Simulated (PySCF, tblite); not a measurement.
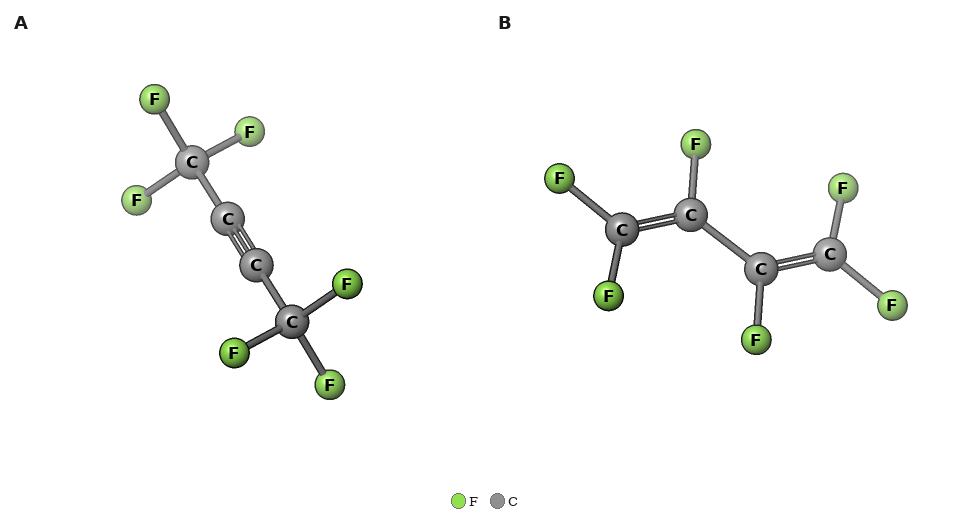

Distant atoms are faded towards the background colour. The computed structure is the end point of a GFN2-xTB optimisation. A GFN2-xTB frequency run at this geometry shows a minimum.

### Are A and B the same structure? If not, how do they differ?

No. They are constitutional isomers of C4F6: A is FC(F)(F)C#CC(F)(F)F, B is FC(F)=C(F)C(F)=C(F)F

One of the runs behind this, the TDDFT CAM-B3LYP/def2-SVPD run (10 atoms in its input), took 43 s on one thread (processor not recorded).
